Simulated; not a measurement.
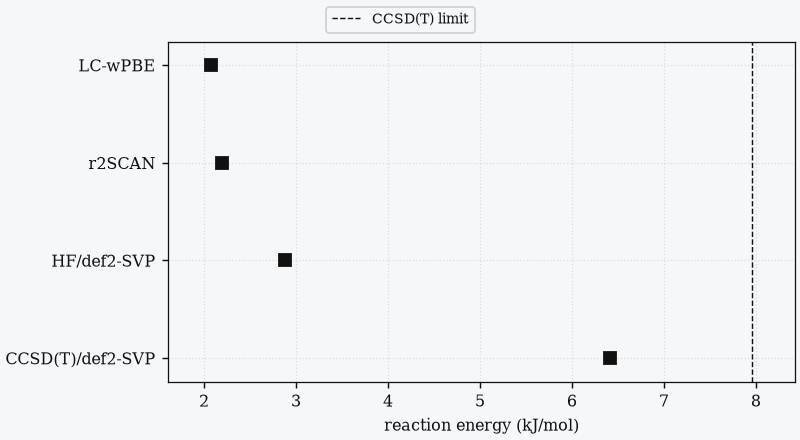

Electronic reaction energy of CH₈OSi₂ (CO[SiH2][SiH3]) + H₂O (O) → Si₂H₆O (O[SiH2][SiH3]) + CH₄O (CO) (SMILES in brackets) at several levels (functionals in def2-TZVPP unless a basis is named), isolated molecules at PBE0-D4 triple-zeta geometries, minima by their frequencies, no zero-point or thermal terms. The line is frozen-core CCSD(T) at the basis limit (MP2 extrapolated from triple and quadruple zeta, plus CCSD(T) less MP2 in a smaller set). The distance of HF/def2-SVP and CCSD(T)/def2-SVP to the limit includes basis error.

Q: Which level comes closest to the line (CCSD(T) limit), and which misses most?

A: Closest CCSD(T)/def2-SVP (6.4 kJ/mol), against 8.0 kJ/mol; farthest LC-wPBE (2.1 kJ/mol).

Q: Give the values.

A:
| level | kJ/mol | less CCSD(T) limit |
| --- | --- | --- |
| LC-wPBE | 2.1 | −5.9 |
| r2SCAN | 2.2 | −5.8 |
| HF/def2-SVP | 2.9 | −5.1 |
| CCSD(T)/def2-SVP | 6.4 | −1.5 |
| CCSD(T) limit | 8.0 | 0.0 |

Note: one conformer of each flexible molecule.
